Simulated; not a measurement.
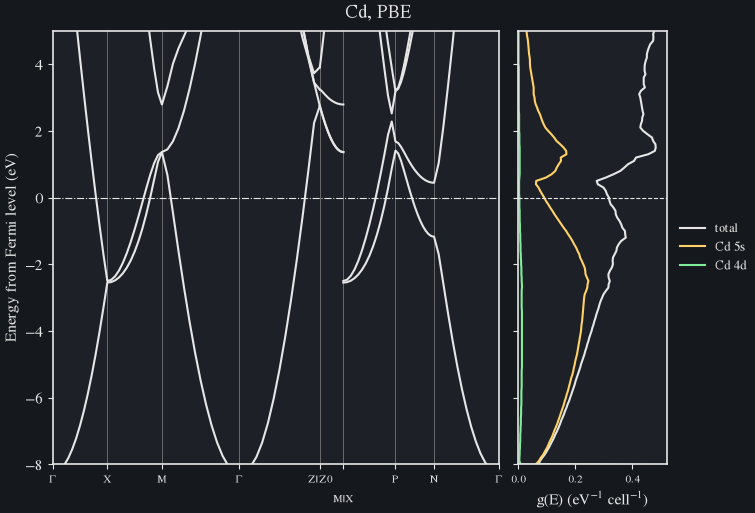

Band structure and density of states. Energies are counted from the Fermi level. The partial curves are projected on Löwdin-orthogonalised atomic shells; they sum to less than the total at higher energies, where shells without a projector contribute.

The input:

```
crystal:
  lattice:
    - [-1.988965, 1.988965, 1.4733501]
    - [1.988965, -1.988965, 1.4733501]
    - [1.988965, 1.988965, -1.4733501]
  atoms:
    - { symbol: Cd, position: [0.5, 0.5, 0.0] }
basis:
  ecutwfc: 420
kpoints:
  mp_grid: { grid: [24, 24, 24] }
  band_path:
    path:
      - [[0.0, 0.0, 0.0], [0.0, 0.0, 0.5], [-0.5, 0.5, 0.5], [0.0, 0.0, 0.0], [0.38718216, 0.38718216, -0.38718216]]
      - [[-0.38718216, 0.61281784, 0.38718216], [-0.5, 0.5, 0.5]]
      - [[0.0, 0.0, 0.5], [0.25, 0.25, 0.25], [0.0, 0.5, 0.0], [0.0, 0.0, 0.0]]
    npoints: 14
hamiltonian:
  xc: pbe
scf:
  occupations: { method: gaussian, width: 0.1 }
  n_extra_bands: 6
output:
  forces: true
  stress: true
  eigenvalues: true
  populations: true
  dos: { projected: true, de: 0.02, nscf_kmesh: { grid: [29, 29, 29] } }
  bader: true
  write_density: true
  write_potential: true
  elf: true
  volumetric_format: npy
```

Command:
```bash
dft run input.yaml --threads 1 --pin off --max-ram 3072MiB --backend cpu --events-out ev --progress --plain --runs-dir out
```

Is there a gap at the Fermi level?

A metal: 2 bands cross the Fermi level along this path.

On which lines of the path do bands cross the Fermi level?

Bands cross the Fermi level on Γ–X, X–M, M–Γ, Γ–Z, X–P and P–N, and not on Z0–M and N–Γ.

What is the density of states at the Fermi level?

The density of states at the Fermi level is about 0.32 per eV and cell (mean within 0.25 eV).

The structure is an invented one, so it need not be a known or stable phase.

Cost: the PBE single point behind this needed 44 s of wall time on one thread of Arm Neoverse V2, with a peak memory of 0.69 GiB. The host was shared with other jobs. The program was a development build.
